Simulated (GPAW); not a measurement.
# Ti K-edge XANES of rock-salt (TiN)₁₋ₓ(TiC)ₓ at x = 0.5, part 3 of 3

Aim: the Ti K edge in rock-salt (TiN)₁₋ₓ(TiC)ₓ at x = 0.5, one member of a composition series.

GPAW 26.7.0; X-ray absorption from dipole matrix elements to empty bands, plane-wave PAW LDA.

So far. Step 5 (Spectrum with XCH, Ti atom 1): Main maxima below 29 eV (height): 4.7 eV (0.56) and 17.2 eV (2.43). A K edge sees empty p states. The first eV above the zero hold little dipole weight, as the lowest empty bands are of d character; the main edge, of 4p character, rises through 0.6 near 9 eV above the zero. Step 5 (Spectrum with XCH, Ti atom 1): The total-energy difference is 4970.32 eV.

## Step 7: Spectrum with XCH, N atom 8

The holes are 6.1 Å apart. The excited electron is kept in the cell, where it fills the lowest empty states and screens the hole. After the field has converged, empty bands are computed with the density fixed and the dipole matrix elements are summed.

The absorber has 6 Ti at 2.14 Å (octahedral).

xas.py

```python
import numpy as np
from ase import Atoms
from ase.parallel import parprint, paropen
from gpaw import GPAW, PW, FermiDirac, Mixer, MixerDif, setup_paths
from gpaw.test import gen
setup_paths.insert(0, '.')
gen('N', name='fch1s', xcname='LDA', corehole=(1, 0, 1), write_xml=True)
from gpaw.mpi import world
world.barrier()

atoms = Atoms('TiCTiCTiCTiNTiCTiNTiNTiN',
    cell=[[0, 4.284, 4.284],
     [4.284, 0, 4.284],
     [4.284, 4.284, 0]],
    scaled_positions=[[0.9983196, 0.0008092, 0.0014806],
     [0.7494623, 0.2502654, 0.2510039],
     [0.9991693, 0.0018112, 0.500575],
     [0.749416, 0.2502006, 0.7508558],
     [0.998853, 0.4995792, 0.0022434],
     [0.7495167, 0.7503741, 0.2506277],
     [0.9986559, 0.5002009, 0.5002674],
     [0.7494984, 0.7503608, 0.7508232],
     [0.5002203, 0.0002671, 0.0013849],
     [0.2494663, 0.2503439, 0.2507593],
     [0.4998969, 0.0010299, 0.4993659],
     [0.249522, 0.2503943, 0.7507781],
     [0.4998275, 0.4985305, 0.0012247],
     [0.249493, 0.7502767, 0.2509708],
     [0.50083, 0.4996907, 0.5004204],
     [0.2493748, 0.7502753, 0.7509059]],
    pbc=True)
atoms.calc = calc = GPAW(legacy_gpaw=True, mode=PW(500, force_complex_dtype=True), xc='LDA', setups={7: 'fch1s'},
    kpts={'size': (5, 5, 5), 'gamma': True}, occupations=FermiDirac(0.1),
    charge=-1, mixer=Mixer(0.1, 5, 50), maxiter=150,
    convergence={'density': 0.0001, 'eigenstates': 1e-6}, txt='scf.txt')
energy = atoms.get_potential_energy() + calc.get_reference_energy()
ef = calc.get_fermi_level()
out = dict(energy=energy, fermi=ef, forces=atoms.get_forces().tolist())
parprint(f'all-electron energy {energy:.4f} eV, Fermi level {ef:.4f} eV')
ev = np.array([[calc.get_eigenvalues(k, s) for k in range(len(calc.get_ibz_k_points()))] for s in range(calc.get_number_of_spins())])
out['homo'], out['lumo'], out['counts'] = ev[ev < ef].max(), ev[ev > ef].min(), sorted(set((ev < ef).sum((0, 2)).tolist()))
out['filled'] = (ev[:, 0] < ef).sum(1).tolist()

from ase.units import Ha
from gpaw.xas import dipole_matrix_elements
nb = int(calc.get_number_of_electrons() / 2) + 122
top, nb = nb, nb + 8 + nb // 12
nscf = calc.fixed_density(kpts={'size': (6, 6, 6), 'gamma': True}, nbands=nb,
    convergence={'bands': top, 'eigenstates': 5e-3}, maxiter=60, txt='nscf.txt')
cell = atoms.cell.array
ops = [cell.T @ U.T @ np.linalg.inv(cell.T) for U in nscf.wfs.kd.symmetry.op_scc]
E = np.arange(-6, 30, 0.1)
fwhm = np.interp(E, [4, 25], [0.9, 3.5])
Y, X, zero, highest = 0, 0, 1e9, 1e9
for spin in range(nscf.get_number_of_spins()):
    wfs = nscf.wfs
    mine = wfs.bd.get_slice()  # this rank's bands
    A = dipole_matrix_elements(wfs.setups[7])
    eps = np.zeros((wfs.kd.nibzkpts, nb))
    d = np.zeros((3, A.shape[1], wfs.kd.nibzkpts, nb), complex)
    for kpt in wfs.kpt_u:
        if kpt.s == spin and 7 in kpt.P_ani:
            eps[kpt.k, mine] = kpt.eps_n * Ha
            d[:, :, kpt.k, mine] = (kpt.weight * wfs.nspins / 2) ** 0.5 * np.inner(A, kpt.P_ani[7])
    world.sum(eps)
    world.sum(d)
    T = np.einsum('amkn,bmkn->abkn', d, d.conj()).real
    T = sum(np.einsum('ai,ijkn,bj->abkn', R, T, R) for R in ops) / len(ops)
    empty = eps > ef
    zero, highest = min(zero, eps[empty].min()), min(highest, eps[:, top - 1].min())
    lines = [(eps, T, empty)] if spin == 0 else lines + [(eps, T, empty)]
for eps, T, empty in lines:
    f = np.einsum('aakn->akn', T).reshape(3, -1)
    x = eps.ravel() - zero
    w = np.interp(x, E, fwhm) / 2.35482
    g = np.exp(-0.5 * ((E[:, None] - x) / w) ** 2) / (w * (2 * np.pi) ** 0.5)
    Y = Y + (f * empty.ravel()) @ g.T
    X = X + (f * ~empty.ravel()) @ g.T
out.update(E=E.round(2).tolist(), xas=Y.tolist(), xes=X.tolist(), zero=zero, valid=highest - zero, nk=len(eps), nb=nb)
for i in range(0, len(E), 10):
    parprint(f'{E[i]:7.2f}', *(f'{v:10.3e}' for v in Y[:, i]))
import json
with paropen('out.json', 'w') as f:
    json.dump(out, f)
```

Run with:

```
> OMP_NUM_THREADS=1 mpirun -n 4 gpaw python xas.py
```

Numbers of over 12 decimals in the logs are rounded to 6 here.

The program printed:

```text
Input parameters:
  charge: -1
  convergence: {density: 0.0001,
                eigenstates: 1e-06}
  kpts: {gamma: True,
         size: (5, 5, 5)}
  maxiter: 150
  mixer: {backend: pulay,
          beta: 0.1,
          method: separate,
          nmaxold: 5,
          weight: 50}
  mode: {ecut: 500.0,
         force_complex_dtype: True,
         name: pw}
  occupations: {fixmagmom: False,
[...]
*p    :     0.074148
*d    :     0.000000
--------------------------------

Diagonalizing with gridspacing h=0.050

state   all-electron     PAW
-------------------------------
2s:      -1.332146    -1.333594
2p:      -0.925852    -0.929974
*d:                   -0.063788
*f:                   -0.013854
-------------------------------
all-electron energy -195106.7577 eV, Fermi level 11.1864 eV
[...]
28.00  1.349e-04  1.353e-04  1.358e-04
  29.00  1.573e-04  1.577e-04  1.582e-04
[key lines of the parts left out:]
Converged after 27 iterations.
Dipole moment: (-0.839399, 0.078402, 0.349107) |e|*Ang
Free energy:   -173.296500
Fermi level: 11.18636
```

Elapsed: 13 min, on 4 MPI ranks of Arm Neoverse V1, shared host; peak memory 1.1 GiB; 53 min of CPU time.

The N K spectrum, N atom 8, excited-electron core hole (neutral cell) (energy from the lowest empty level; intensity scaled to a mean of 1 over the first 20 eV):

| E (eV) | intensity |
| --- | --- |
| -2.0 | 0.00 |
| -0.5 | 0.11 |
| 1.0 | 1.58 |
| 2.5 | 2.25 |
| 4.0 | 0.34 |
| 5.5 | 1.55 |
| 7.0 | 0.30 |
| 8.5 | 0.71 |
| 10.0 | 1.18 |
| 11.5 | 1.69 |
| 13.0 | 1.57 |
| 14.5 | 0.72 |
| 16.0 | 0.39 |
| 17.5 | 0.48 |
| 19.0 | 0.49 |
| 20.5 | 0.41 |
| 22.0 | 0.31 |
| 23.5 | 0.30 |
| 25.0 | 0.40 |
| 26.5 | 0.69 |
| 28.0 | 1.08 |
| 29.5 | 1.30 |

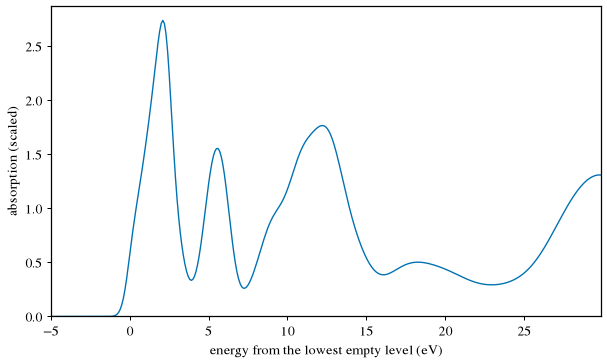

The N K edge, N atom 8, excited-electron core hole (neutral cell): main maxima at 2.1, 5.6 and 12.2 eV.

Main maxima below 24 eV (height): 2.1 eV (2.74), 5.6 eV (1.55), 12.2 eV (1.77) and 18.3 eV (0.50). A K edge sees empty p states; the first features are N p mixed into the empty d states of the Ti neighbours, and the broad ones above probably into the cations' higher empty bands.

The total-energy difference is 401.41 eV. One term is added: -7.76 eV, since the hole is spin-paired here and a spin-polarised one costs that much less in the free atom (computed apart). The photon energy is then 393.65 eV. The functional leaves an error in such absolute values: in the free atom LDA prices this hole 3.5 eV below PBE (computed apart), and PBE is itself good to a few eV.

## Step 8: Outcome

| Quantity | Value |
| --- | --- |
| absorber and edge | Ti K, atom 1 of the ground-state input (counted from 1) |
| surroundings | 3 C at 2.14 Å and 3 N at 2.14 Å (octahedral) |
| highest intensity below 24 eV | 17.2 eV above the zero, height 2.43 |
| photon energy of the zero, with the added terms | 4947.6 eV (raw 4970.3 eV; LDA puts this hole about 13 eV below PBE, itself good to a few eV) |

**Reading.** The Ti K edge of atom 1, with 3 C at 2.14 Å and 3 N at 2.14 Å (octahedral), has its highest intensity of the first 24 eV at 17.2 eV above the zero, near 4965 eV in photon energy (LDA puts this hole about 13 eV below PBE, itself good to a few eV), 2.4 times the mean level of the first 20 eV (Gaussian full width 0.94 eV up to 4 eV, rising linearly to 3.5 eV at 25 eV). The strongest dipole feature below the main edge lies at 4.7 eV (height 0.56); the site lacks an inversion centre, which allows local p–d mixing besides the mixing with the neighbours' empty states; the run doesn't separate the two. Quadrupole 1s→3d transitions, which feed the pre-edge, are not in the dipole spectrum. The holes are only 6.1 Å apart, so the shape is probably not converged with cell size; no larger cell was run here.

[Banner, clock and machine lines of the logs are left out without a mark of their own.]

[Logs are printed without paths, hosts, clocks, repeated set-up lines and the standing remarks that a program may print on its own settings, such as how far it seeks lower states.]

[Hosts, paths, dates, database ids (printed as entryN), source tags and the programs' standing remarks are cut or masked in the printed files.]

[Lists of maxima count a maximum above −3 eV only where it reaches 4 % of the highest in the window and stands out from its surroundings by 2 % of it (1.5 % where it reaches 55 %); shoulders and weaker maxima are passed over, and of the rest the first, up to two pre-edge ones and the few strongest are named.]
